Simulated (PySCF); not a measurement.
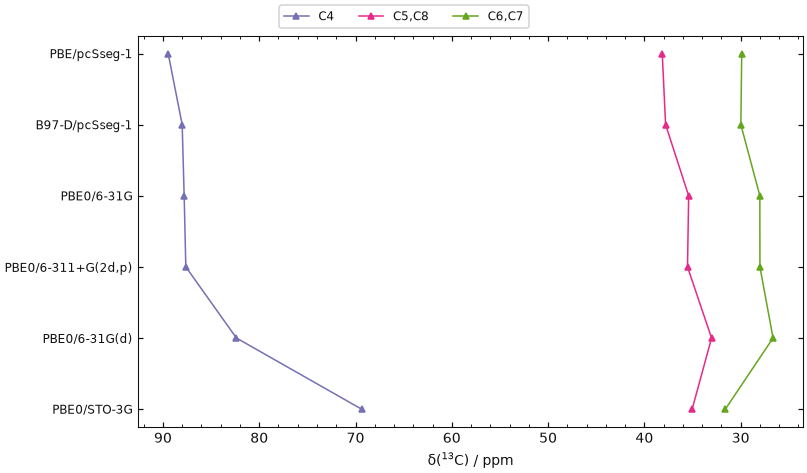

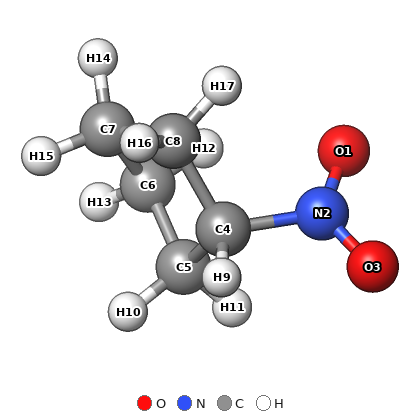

GIAO ¹³C shifts of C₅H₉NO₂, SMILES O=[N+]([O-])C1CCCC1 at several levels, one geometry, PySCF 2.14.0, at a PBE0-D3(BJ)/def2-SVP geometry (no frequency check); values of one conformer, averaged over nuclei that symmetry, rotation about single bonds, ring flips or inversion at nitrogen exchange, these motions taken as fast; other conformers aren't averaged in; each against TMS at the same level.

> Which of the plotted signals depends most on the level, and by how much?

That of C4: from 69.4 ppm (PBE0/STO-3G) to 89.5 ppm (PBE/pcSseg-1), a spread of 20.1 ppm. The steadiest, C6 and C7, moves by 5.0 ppm.

> Do all levels give the signals in the same order?

Yes, the order of the signals is the same at every level.

Run times: 6 timed runs behind this (inputs of 17 atoms) took 5.8 to 55 s of wall time each (median 27 s), on one thread of Intel Xeon Platinum 8488C. The hosts were shared, so the times are rough.
